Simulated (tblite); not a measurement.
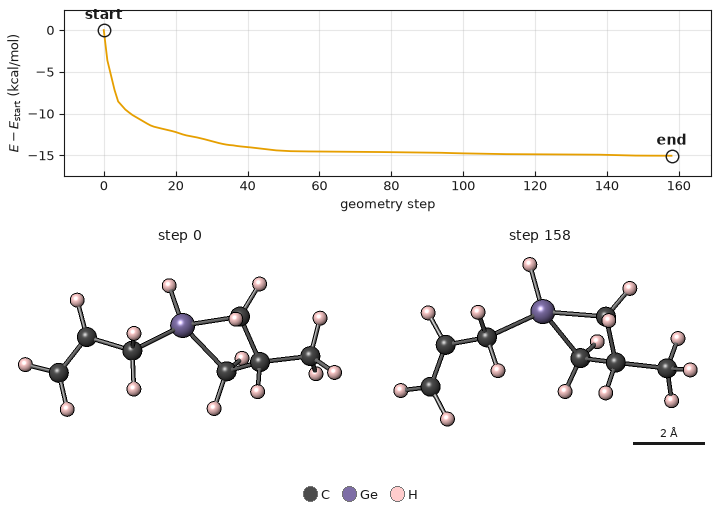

First and last geometry of a relaxation of C7H14Ge, with the history of the run. The picture is a ball-and-stick view, seen at a tilt.

All numbers below come from GFN2-xTB geometry optimisation, gas phase (tblite 0.8.0). 

**What do the curves and the structures tell?**

It converged. Over 158 geometry steps the energy falls by 15.0 kcal/mol. The largest move after the best rigid fit is that of an H atom, 0.90 Å. By element the largest moves are H 0.90 Å, C 0.53 Å, Ge 0.47 Å. Some distances before and after: C–Ge 1.943 → 2.011 Å, C–Ge 1.929 → 1.995 Å, C–H 1.120 → 1.094 Å, C–C 1.518 → 1.543 Å. Bond angles that change, for instance: C–C–C 115.7° → 124.4°, H–C–H 116.0° → 108.1°, Ge–C–H 114.4° → 107.4°. Among other motions, torsion angles change about C–C by about 40°, C–Ge by about 40°. Cost: 2.3 s on 1 thread of Arm Neoverse N1, on a shared host.
